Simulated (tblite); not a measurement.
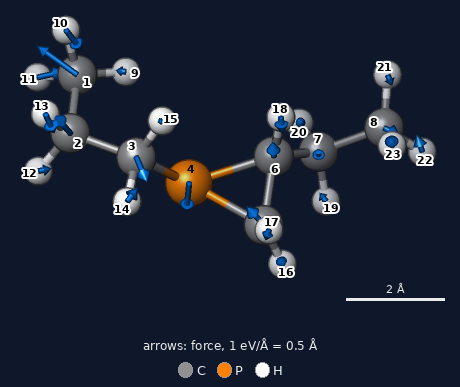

Starting geometry of C₇H₁₅P with the computed forces as blue arrows. The picture is a ball-and-stick view, seen at a tilt.

Level of theory: GFN2-xTB geometry optimisation, gas phase (tblite). 

**What follows when this structure is relaxed?**

It isn't relaxed: the largest force vector, on a C atom, is 2.08 eV/Å. The final displacements have little in common with the starting forces (cosine between the two patterns 0.21). The atom that moves furthest after the best rigid fit is an H atom (1.27 Å). By element the largest moves are H 1.27 Å, P 0.52 Å, C 0.46 Å. Among the contacts that change: C–H 1.143 → 1.094 Å, C–P 1.885 → 1.844 Å, C–H 1.107 → 1.087 Å, C–P 1.838 → 1.853 Å. Among the angles between lasting bonds that change: C–P–C 113.1° → 100.0°, C–P–C 109.7° → 98.9°, C–C–H 113.0° → 118.7°. Among other motions, torsion angles change about C–C by about 45°, C–P by about 30°, C–C by about 30°. Over 158 geometry steps the energy falls by 85.5 kJ/mol. The run took 1.4 s on 1 thread of Arm Neoverse V1 (shared host).
